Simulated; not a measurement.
# What NaMgBr3 (model cell, started as cubic perovskite with Mg in the octahedra) distorts into, part 3 of 3

Aim: this structure of NaMgBr3 (model cell, started as cubic perovskite with Mg in the octahedra) is to be tested for unstable modes, and one is followed downhill.

DFT PBE, scalar-relativistic, plane waves, PAW.

So far. Step 5 (Energy along the mode, all amplitudes (two of the runs …): The lowest of the steps tried is the last one, at 0.6 Å, 16.3 meV/atom below the parent; the bottom of the well need not coincide with a step. Step 7 (The new phase in its own primitive cell): The largest force component left is 0.33 meV/Å and the pressure is -0.003 GPa, within the tolerances set. The cell now holds 31.01 Å³/atom. The relaxed cell has a, b, c = 5.283, 7.531, 7.793 Å (conventional setting).

The structure was built from a prototype and need not be the compound's stable phase.

### 8. Modes of the new phase

A relaxed structure may still be a saddle point, so its zone-centre modes are computed. The response to a homogeneous field gives the Born charges and the dielectric tensor.

Input file input.yaml:

```yaml
crystal:
  lattice:
    - [5.2834322442, 0.0, 0.0]
    - [0.0, 3.765484547, 3.8967436219]
    - [0.0, -3.765484547, 3.8967436219]
  atoms:
    - { symbol: Na, position: [0.0, 0.1242668433, 0.1242668433] }
    - { symbol: Mg, position: [0.5, 0.4973317837, 0.4973317837] }
    - { symbol: Br, position: [0.5, 0.455154596, 0.9866067325] }
    - { symbol: Br, position: [0.5, 0.9866067325, 0.455154596] }
    - { symbol: Br, position: [0.0, 0.4948467557, 0.4948467557] }
kpoints:
  mp_grid: { grid: [4, 4, 4] }
hamiltonian:
  xc: pbe
scf:
  occupations: { method: fixed }
output:
  eigenvalues: true
phonons:
  method: dfpt
  dielectric: true
  rigid_motions: translations
```

Started as:

```sh
$ dft run input.yaml --threads 4 --pin off --max-ram 14336MiB --backend cpu --events-out ev --progress --plain --runs-dir out
```

Numbers of over 12 decimals in the logs are rounded to 6 here.

The log of the run:

```text
[...]
Crystal: 5 atoms, lattice volume = 155.049 Å³
Basis set: ecut = 420 eV, 3017 PW (Γ), exchange–correlation on 72×80×80 points (8 copies of the dense FFT grid, shifted against one another)
Bands: 25, of which v1, the nominal top of the filled ones, is band 20 counted from 1 (19 counted from 0)
Symmetry: 4 space group operations
k-points: 36 of 64 (irreducible under 1 space group operation, time reversal used)
[...]
SCF iter   1: F=—  HF=-11766.769280 eV  |F-HF|=—  |Δ(HF+E_count)|=         —  Δρ=7.23e-4  dr2=1.38e-3  ethr=1.77e-3  ⟨swp⟩=6.5  Hψ=4138  notcnv=0  defer=102
[...]
SCF iter   9: F=-11766.769016 eV  HF=-11766.769016 eV  |F-HF|=9.09e-12  |Δ(HF+E_count)|=  3.57e-10  Δρ=6.04e-8  dr2=7.35e-12  ethr=1.00e-12  ⟨swp⟩=15.2  Hψ=6586  notcnv=0
SCF 1 converged in 9 iterations: F = -11766.769016 eV  dr2 = 7.35e-12
[...]
NSCF: frozen V_eff on 2 k-points
DFPT response loops at Γ: preconditioner auto → none (the input reference at scf.mixing.eps_inf says where Resta's filter doesn't serve); β = 0.50; Broyden in place of MSR1
── the response to a field inside a basis, on 4×4×4 k-points: an SCF that follows is theirs, and a resumed run solves both again ──
Bands: 21, of which v1, the nominal top of the filled ones, is band 20 counted from 1 (19 counted from 0)
k-points: 12 of 64 (time reversal used)
[...]
Eigensolver: Dense (12 Hₖ)
SCF iter   1: F=—  HF=-11766.760935 eV  |F-HF|=—  |Δ(HF+E_count)|=         —  Δρ=7.74e-5  dr2=1.91e-6  ethr=1.00e-1
[...]
SCF iter   3: F=-11766.760946 eV  HF=-11766.760946 eV  |F-HF|=5.74e-9  |Δ(HF+E_count)|=   3.26e-6  Δρ=2.55e-6  dr2=7.30e-9  ethr=1.45e-9
SCF 1 converged in 3 iterations: F = -11766.760946 eV  dr2 = 7.30e-9
[...]
WARN: field response: ε∞ stands inside a basis, on 4×4×4 points; the force constants stand on the 4×4×4 k-mesh, whose period is 12.78 times the interband length at k = (0.0000, 0.0000, 0.0000), direct gap 2.969 eV, under 14: take them and everything formed from them as unconverged, and compare with a denser kpoints.mp_grid
SCF converged after 9 iterations
Free energy (F): -11766.769016 eV
[...]
Internal energy: -11766.769016 eV  (E = F + TS)
E sigma→0 (E₀):  -11766.769016 eV
Fermi energy:    1.582723 eV
[...]
--- Band table (eV; the first three rows and the last of 36) ---
  k-point 0: bands = [... 16 lower, 0.8095, 0.9178, 0.9180, 1.1762, 4.1450, 5.3223, 8.4932, 8.5021, ... 1 higher]
  k-point 1: bands = [... 16 lower, 0.5523, 0.7879, 0.8847, 0.9466, 5.0683, 5.8919, 8.3331, 8.7318, ... 1 higher]
  k-point 2: bands = [... 16 lower, 0.3134, 0.7086, 0.8743, 0.8831, 6.2425, 6.9460, 7.4206, 8.9498, ... 1 higher]
  k-point 35: bands = [... 16 lower, 0.5084, 1.3415, 1.4861, 1.5827, 6.1570, 7.2644, 7.3103, 7.4280, ... 1 higher]
--- Phonons (Γ-DFPT): 12 representative perturbations + reference, on 36 of 64 k-points (Σ response iterations 36) ---
  k mesh reduced under 1 symmetry operation, with k and −k counted as one. Each operation leaves every solved perturbation unchanged. A smaller set is not considered because the run solves the response to a homogeneous field
  ASR residual: 3.536e-4 → 0.000e0 eV/Å²; symmetrization residual: 4.851e-6 eV/Å²
  ASR residual per site (eV/Å²): 5.07e-5 3.54e-4 7.80e-5 7.80e-5 2.88e-5
[...]
ε∞ (high-frequency dielectric tensor):
        3.056738     0.000000     0.000000
        0.000000     3.074272     0.000000
        0.000000     0.000000     3.001666
  softest optical mode at Γ: -35.22 cm⁻¹; the repairs (sum rule, projections) moved no ω² at Γ by more than (2.20 cm⁻¹)²
  Born effective charges Z* (e; rows j = field, columns β = displacement):
    site 0:
         1.35571    0.00000    0.00000
         0.00000    1.21838    0.00000
        -0.00000    0.00000    1.07960
    site 1:
         2.47271    0.00000    0.00000
         0.00000    2.43939    0.00000
        -0.00000    0.00000    2.47737
    site 2:
        -0.87116    0.00000    0.00000
        -0.00000   -1.46318    0.70956
         0.00000    0.67373   -1.38594
    site 3:
        -0.87116    0.00000    0.00000
         0.00000   -1.46318   -0.70956
        -0.00000   -0.67373   -1.38594
    site 4:
        -2.08611    0.00000    0.00000
         0.00000   -0.73141    0.00000
        -0.00000    0.00000   -0.78509
  Z* charge neutrality: 3.448e-3 e pre-enforcement
  solved inside a basis spanned on kpoints, on 4×4×4 k-points, its susceptibility summed on 8×8×8: ε∞ is read to err by 6.8e-3, Z* by 1.2e-2 e (field_mesh: kpoints solves on kpoints); Z* is corrected for what the basis lacks
  optical modes at Γ without the LO–TO term, one row a degenerate level:
      ω (cm⁻¹)  modes    IR ((D/Å)²/amu)
        -35.22      1             1.9775
         38.85      1             2.4447
         39.76      1             0.4061
         45.41      1             0.0000
         55.76      1             0.0501
         77.22      1             0.6796
         85.53      1             1.9966
         92.65      1             0.6099
        136.96      1             2.6965
        161.76      1             5.7564
        169.59      1             3.8015
        216.48      1             6.2884
  optical modes at Γ + LO–TO along q̂ = [1.0000, 0.0000, 0.0000]:
      ω (cm⁻¹)  modes    IR ((D/Å)²/amu)
        -35.22      1             1.9775
         39.76      1             0.4061
         45.41      1             0.0000
         55.76      1             0.0501
         75.41      1             0.2281
         77.22      1             0.6796
         85.53      1             1.9966
        110.07      1             0.6511
        136.96      1             2.6965
        161.76      1             5.7564
[...]
optical modes at Γ + LO–TO along q̂ = [0.0000, 1.0000, 0.0000]:
      ω (cm⁻¹)  modes    IR ((D/Å)²/amu)
[...]
optical modes at Γ + LO–TO along q̂ = [0.0000, 0.0000, 1.0000]:
      ω (cm⁻¹)  modes    IR ((D/Å)²/amu)
        -35.22      1             1.9775
         38.85      1             2.4447
         39.76      1             0.4061
         45.41      1             0.0000
         56.20      1             0.0023
         77.22      1             0.6796
         92.65      1             0.6099
        100.35      1             0.1532
        150.33      1             0.1633
        161.76      1             5.7564
        216.48      1             6.2884
        247.54      1             8.2258
```

The job ended after 56 s (4 threads of Arm Neoverse V2, shared host; peak memory 1.1 GiB; 3.5 min of CPU time).

This step gave:

* sum-rule residual before enforcement: 3.54e-4 eV/Å²
* miss of the charge sum rule: 0.003448 e
* estimated error of the dielectric tensor: 0.006806
* estimated error of the Born charges: 0.01220 e
* point group: mm2
* highest optical mode at the zone centre (no LO-TO term): 216.5 cm⁻¹
* lowest optical zone-centre mode: -35.22 cm⁻¹
* mean high-frequency dielectric constant: 3.044
* largest Born charge (third of the trace): 2.463 e
* top of the zone-centre spectrum with the field: 285.0 cm⁻¹

Without the LO-TO term. Patterns of degenerate modes are one choice out of their space. The modes at Γ (shares of kinetic energy by element, %) (negative means imaginary):

```
mode  frequency (cm⁻¹)  symmetry  Na %  Mg %  Br %
   1             -35.2        B2    66     1    34
   2               0.0  acoustic     8     8    84
   3               0.0  acoustic     8     8    84
   4               0.0  acoustic     8     8    84
   5              38.9        B1    91     0     9
   6              39.8        B2    21     0    79
   7              45.4        A2     0     0   100
   8              55.8        A1     9     1    90
   9              77.2        B2     5    37    58
  10              85.5        A1     1    48    51
  11              92.7        B1     1    25    74
  12             137.0        A1    79     2    19
  13             161.8        B2     0    54    46
  14             169.6        A1     3    41    56
  15             216.5        B1     0    66    34
```

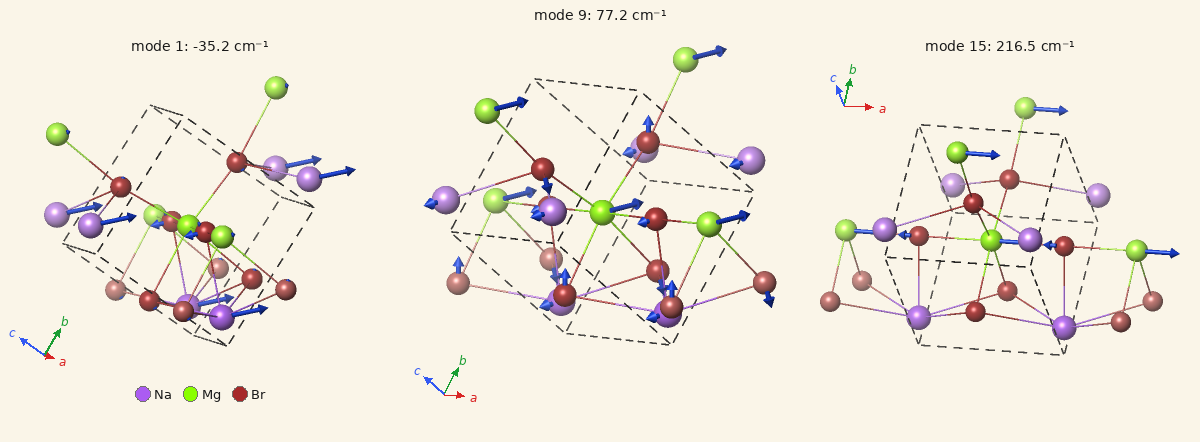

Displacement patterns of modes 1, 9 and 15 at Γ; arrows are exaggerated. Some periodic images of atoms are drawn too.

Optical modes at the zone centre, without and with the macroscopic field of the longitudinal modes; each column is sorted by frequency, so a row need not hold one and the same mode. Modes with and without the field, by row:

```
rank among optical modes  no field (cm⁻¹)  q along (1, 0, 0) (cm⁻¹)  q along (0, 1, 0) (cm⁻¹)  q along (0, 0, 1) (cm⁻¹)
                       1            -35.2                     -35.2                      26.1                     -35.2
                       2             38.9                      39.8                      38.9                      38.9
                       3             39.8                      45.4                      45.4                      39.8
                       4             45.4                      55.8                      55.8                      45.4
                       5             55.8                      75.4                        56                      56.2
                       6             77.2                      77.2                      85.5                      77.2
                       7             85.5                      85.5                      91.5                      92.7
                       8             92.7                     110.1                      92.7                     100.3
                       9              137                       137                       137                     150.3
                      10            161.8                     161.8                     169.6                     161.8
                      11            169.6                     169.6                     216.5                     216.5
                      12            216.5                       285                     244.4                     247.5
```

Born charge (rows field, columns displacement) (e), principal values of the symmetric part by kind of site:

```
atom  atoms with these values    low  middle   high   mean
 Na1                        1   1.08    1.22   1.36   1.22
 Mg2                        1   2.44    2.47   2.48   2.46
 Br3                        2  -2.12   -0.87  -0.73  -1.24
 Br5                        1  -2.09   -0.79  -0.73  -1.20
```

In full for Na1:

```
1.36 0.00 0.00
0.00 1.22 0.00
0.00 0.00 1.08
```

High-frequency dielectric tensor:

```
3.06 0.00 0.00
0.00 3.07 0.00
0.00 0.00 3.00
```

Transverse modes; imaginary modes are left out. Lines of the infrared spectrum (strongest = 100):

```
position (cm⁻¹)  relative intensity
             39                  39
             40                 6.5
             45                 0.0
             56                 0.8
             77                  11
             86                  32
             93                  10
            137                  43
            162                  92
            170                  60
            216                 100
```

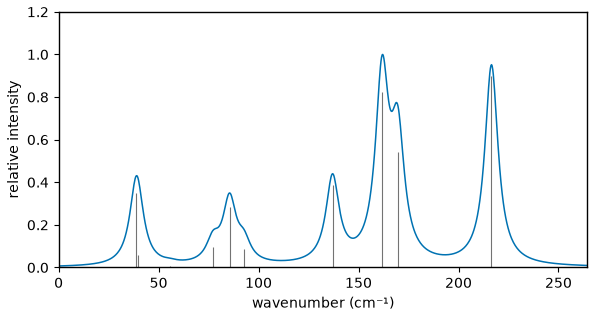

The infrared spectrum, broadened with Lorentzians of width 8 cm⁻¹; bars mark the lines.

Before it was imposed, the acoustic sum rule was missed by 3.5e-4 eV/Å² and the charge sum rule by 0.0034 e. Small misses are needed for a sound result but don't prove that mesh and cutoff are converged. The lowest optical mode is imaginary, 35.2i cm⁻¹, so the energy falls along it.

The log warns of the k mesh: “the force constants stand on the 4×4×4 k-mesh, whose period is 12.78 times the interband length at k = (0.0000, 0.0000, 0.0000), direct gap 2.969 eV, under 14: take them and everything formed from them as unconverged”.

### 9. What came out

| Property | Result |
| --- | --- |
| unstable mode of the parent | q = (0, 0, 0), 79i cm⁻¹ |
| depth at the lowest point sampled | 16.3 meV/atom |
| largest atomic shift at that point | 0.6 Å |
| space group reached (within 0.01 Å) | Amm2 |
| energy gained over the parent (first relaxation, on the mesh of the frozen mode) | 28.5 meV/atom |
| volume per atom, phase reached | 31.0 Å³ |
| gap on the k-mesh, phase reached | 2.56 eV |
| lowest optical zone-centre mode, phase reached | -35.2 cm⁻¹ |
| highest optical mode at the zone centre (no LO-TO term), phase reached | 216 cm⁻¹ |

What this shows: Along this mode the structure falls into Amm2, 28.5 meV/atom below the parent. At the parent's cell the well is 16.27 meV/atom deep on the steps tried, with its lowest point at a shift of 0.6 Å. That is the last step tried, so the steps alone don't bracket the bottom of the well. Relaxing atoms and cell changes the gain by +12.24 meV/atom against the lowest step (energies at zero smearing). The new phase still has an imaginary mode at the zone centre of its cell, so it is a saddle point on the way to a lower structure. Of the 9 patterns followed to their end from this parent, this one ends 68.0 meV/atom above the lowest, Imma. Another end point lies within 1 meV/atom; how such a difference moves with mesh and cutoff was not tested. Each path keeps the symmetry of its pattern, so a lower phase may lie along a pattern not tried. With the field response the log warns that the k mesh is coarse for the force constants too, so the frequencies may not be converged. The starting cell was built on a prototype and not taken from a measurement, so the phase need not exist.

[Logs are printed without paths, hosts, clocks, repeated set-up lines and the standing remarks that a program may print on its own settings, such as how far it seeks lower states.]

[Hosts, paths, dates, database ids (printed as entryN), source tags and the programs' standing remarks are cut or masked in the printed files.]
